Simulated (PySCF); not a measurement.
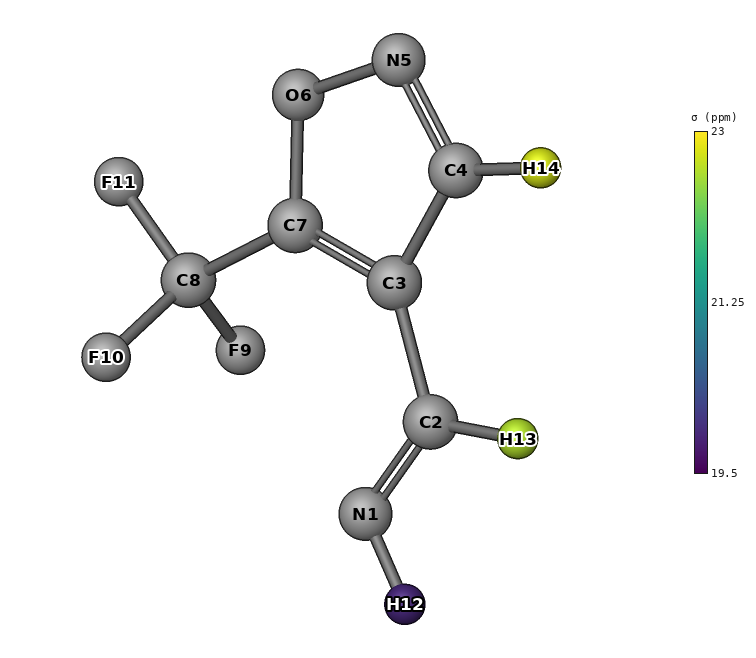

Atoms are coloured by their isotropic NMR shieldings (H only, the others grey). The computed structure is the end point of a PBE0-D3(BJ)/def2-SVP optimisation. No frequency run is at hand to confirm it as a minimum. Method: GIAO PBE0/pcSseg-1 NMR shielding, non-relativistic, IEF-PCM benzene (PySCF 2.14.0).

Give the isotropic NMR shieldings of the H atoms atom by atom.

```csv
atom,σ (ppm)
H12,19.91
H13,22.58
H14,22.76
```

Time and hardware: the PBE0/pcSseg-1 NMR shielding run behind this (14 atoms in its input) took 32 s (wall time) on one thread (processor not recorded).
